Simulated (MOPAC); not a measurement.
# VNHF3 (SMILES [NH]=[V]([F])([F])[F]): levels of theory compared

Aim: a comparison of 3 runs (PM6, PM6-D3H4, PM7) of VNHF3. 

The calculation is run with MOPAC 23.2.5.

1 further run of the same task is left out (set aside as unsound or not needed).

## (1) The system as given

VNHF3 has 6 atoms, charge 0, and is taken as a singlet. SMILES: `[NH]=[V]([F])([F])[F]`. Geometry: a GFN2-xTB relaxation, a rough one for these elements and not checked as a minimum.

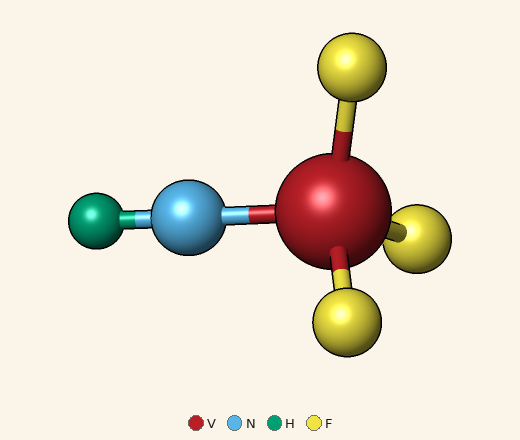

The structure, seen from a chosen angle (vanadium red, nitrogen blue, hydrogen teal, fluorine yellow).

## (2) Energy and forces at PM6 (run 1)

Input file calc.mop:

```
PM6 1SCF BONDS GRADIENTS DISP AUX(PRECISION=6) THREADS=1
V(NH)F3, PM6

V     -0.008320 1    -0.006870 1    -0.487200 1
N      0.016560 1     0.021050 1     1.107370 1
H      0.039810 1     0.030450 1     2.125920 1
F      1.564970 1    -0.009470 1    -0.942620 1
F     -0.811600 1     1.351660 1    -0.926370 1
F     -0.801420 1    -1.386810 1    -0.877110 1
```

Launch:

```
mopac calc.mop
```

calc.out:

```text
MOPAC v23.2.5
PM6 CALCULATION RESULTS
[...]
           Empirical Formula: H N V F3  =     6 atoms
      MOLECULAR POINT GROUP   :   C3v
[...]
     SCF FIELD WAS ACHIEVED
[...]
                              SUM =       -176.07909 KCAL/MOL = FINAL HEAT OF FORMATION
          TOTAL ENERGY            =      -1713.86702 EV
          ELECTRONIC ENERGY       =      -3926.91659 EV
          CORE-CORE REPULSION     =       2213.04957 EV
          COSMO AREA              =        102.13 SQUARE ANGSTROMS
          COSMO VOLUME            =         89.22 CUBIC ANGSTROMS
          GRADIENT NORM           =        158.32313          =       64.63515 PER ATOM
          IONIZATION POTENTIAL    =          9.241135 EV
          HOMO LUMO ENERGIES (EV) =         -9.241  1.101
          NO. OF FILLED LEVELS    =         16
          MOLECULAR WEIGHT        =        122.9513         POINT GROUP:  C3v
[...]
              NET ATOMIC CHARGES AND DIPOLE CONTRIBUTIONS
  ATOM NO.   TYPE          CHARGE      No. of ELECS.   s-Pop       p-Pop       d-Pop
    1          V           1.202472        3.7975     0.56807     0.66859     2.56087
    2          N          -0.325463        5.3255     1.54631     3.77915
    3          H           0.196995        0.8030     0.80300
    4          F          -0.357877        7.3579     1.89820     5.45968
    5          F          -0.358022        7.3580     1.89824     5.45978
    6          F          -0.358105        7.3581     1.89833     5.45977
 DIPOLE           X         Y         Z       TOTAL
 POINT-CHG.     0.048     0.033     2.189     2.189
 HYBRID        -0.032    -0.046    -2.354     2.355
 SUM            0.015    -0.013    -0.166     0.167
[...]
 * JOB ENDED NORMALLY *
[...]
```

Run time: 0.04 s. Hardware: 1 thread of AMD EPYC 9R14 (Zen 4), shared host.

## (3) Energy and gradient at PM6-D3H4 (run 2)

Input file input.mop:

```
PM6-D3H4 1SCF BONDS GRADIENTS DISP THREADS=1 AUX(PRECISION=6)
F3HNV charge 0

V     -0.008320 1    -0.006870 1    -0.487200 1
N      0.016560 1     0.021050 1     1.107370 1
H      0.039810 1     0.030450 1     2.125920 1
F      1.564970 1    -0.009470 1    -0.942620 1
F     -0.811600 1     1.351660 1    -0.926370 1
F     -0.801420 1    -1.386810 1    -0.877110 1
```

Launch:

```
mopac input.mop
```

input.out:

```text
MOPAC v23.2.5
PM6-D3H4 CALCULATION RESULTS
[...]
           Empirical Formula: H N V F3  =     6 atoms
      MOLECULAR POINT GROUP   :   C3v
[...]
     SCF FIELD WAS ACHIEVED
[...]
                              SUM =       -176.31445 KCAL/MOL = FINAL HEAT OF FORMATION
          TOTAL ENERGY            =      -1713.86702 EV
          ELECTRONIC ENERGY       =      -3926.91659 EV
          CORE-CORE REPULSION     =       2213.04957 EV
          COSMO AREA              =        102.13 SQUARE ANGSTROMS
          COSMO VOLUME            =         89.22 CUBIC ANGSTROMS
          GRADIENT NORM           =        158.70236          =       64.78997 PER ATOM
          IONIZATION POTENTIAL    =          9.241135 EV
          HOMO LUMO ENERGIES (EV) =         -9.241  1.101
          NO. OF FILLED LEVELS    =         16
          MOLECULAR WEIGHT        =        122.9513         POINT GROUP:  C3v
[...]
              NET ATOMIC CHARGES AND DIPOLE CONTRIBUTIONS
  ATOM NO.   TYPE          CHARGE      No. of ELECS.   s-Pop       p-Pop       d-Pop
    1          V           1.202472        3.7975     0.56807     0.66859     2.56087
    2          N          -0.325463        5.3255     1.54631     3.77915
    3          H           0.196995        0.8030     0.80300
    4          F          -0.357877        7.3579     1.89820     5.45968
    5          F          -0.358022        7.3580     1.89824     5.45978
    6          F          -0.358105        7.3581     1.89833     5.45977
 DIPOLE           X         Y         Z       TOTAL
 POINT-CHG.     0.048     0.033     2.189     2.189
 HYBRID        -0.032    -0.046    -2.354     2.355
 SUM            0.015    -0.013    -0.166     0.167
[...]
 * JOB ENDED NORMALLY *
[...]
```

Run time: 0.04 s. Hardware: 1 thread of AMD EPYC 9R14 (Zen 4), shared host.

## (4) Energy and forces at PM7 (run 3)

Input file job.mop:

```
PM7 1SCF DISP GRADIENTS BONDS AUX(PRECISION=9) THREADS=1
V(NH)F3, PM7

V -0.008320 1 -0.006870 1 -0.487200 1
N 0.016560 1 0.021050 1 1.107370 1
H 0.039810 1 0.030450 1 2.125920 1
F 1.564970 1 -0.009470 1 -0.942620 1
F -0.811600 1 1.351660 1 -0.926370 1
F -0.801420 1 -1.386810 1 -0.877110 1
```

Launch:

```
mopac job.mop
```

job.out:

```text
MOPAC v23.2.5
PM7 CALCULATION RESULTS
[...]
           Empirical Formula: H N V F3  =     6 atoms
      MOLECULAR POINT GROUP   :   C3v
[...]
     SCF FIELD WAS ACHIEVED
[...]
                              SUM =       -167.65791 KCAL/MOL = FINAL HEAT OF FORMATION
          TOTAL ENERGY            =      -1722.90453 EV
          ELECTRONIC ENERGY       =      -3996.04802 EV
          CORE-CORE REPULSION     =       2273.14349 EV
          COSMO AREA              =        102.13 SQUARE ANGSTROMS
          COSMO VOLUME            =         89.22 CUBIC ANGSTROMS
          GRADIENT NORM           =        186.68130          =       76.21232 PER ATOM
          IONIZATION POTENTIAL    =         11.127961 EV
          HOMO LUMO ENERGIES (EV) =        -11.128 -1.993
          NO. OF FILLED LEVELS    =         16
          MOLECULAR WEIGHT        =        122.9513         POINT GROUP:  C3v
[...]
              NET ATOMIC CHARGES AND DIPOLE CONTRIBUTIONS
  ATOM NO.   TYPE          CHARGE      No. of ELECS.   s-Pop       p-Pop       d-Pop
    1          V           1.418271        3.5817     0.08565     0.78244     2.71363
    2          N          -0.573187        5.5732     1.66584     3.90735
    3          H           0.290355        0.7096     0.70965
    4          F          -0.378310        7.3783     1.91610     5.46221
    5          F          -0.378331        7.3783     1.91610     5.46223
    6          F          -0.378798        7.3788     1.91614     5.46266
 DIPOLE           X         Y         Z       TOTAL
 POINT-CHG.     0.043     0.022     1.589     1.590
 HYBRID        -0.011    -0.014    -0.792     0.793
 SUM            0.031     0.008     0.797     0.798
[...]
 * JOB ENDED NORMALLY *
[...]
```

Run time: 0.04 s. Hardware: 1 thread of AMD EPYC 9R14 (Zen 4), shared host.

## (5) All runs side by side

```
run     level  heat of formation (kcal/mol)  dipole moment (D)  HOMO energy (eV)  LUMO energy (eV)  wall time
  1       PM6                       -176.08               0.17             -9.24              1.10     0.04 s
  2  PM6-D3H4                       -176.31               0.17             -9.24              1.10     0.04 s
  3       PM7                       -167.66               0.80            -11.13             -1.99     0.04 s
```

## (6) Results

| quantity | value |
| --- | --- |
| run 3: total energy | -63.31557 Eh |
| run 3: dipole moment | 0.80 D |
| run 3: HOMO energy | -11.13 eV |
| run 3: LUMO energy | -1.99 eV |
| run 3: HOMO–LUMO gap | 9.13 eV |
| run 3: dispersion energy | -0.67 kJ/mol |
| run 3: heat of formation at this unrelaxed shape | -167.7 kcal/mol |
| run 3: largest force on an atom | 5.307 eV/Å |

**Reading.** The dipole moment (its size) runs from 0.17 D (PM6) to 0.80 D (PM7). The two dipoles point in opposite directions. The HOMO–LUMO gap runs from 9.13 eV (PM7) to 10.34 eV (PM6). Force-field and semi-empirical energies have zeros of their own, so their totals don't compare. All runs together took 0.12 s, the longest 0.04 s.
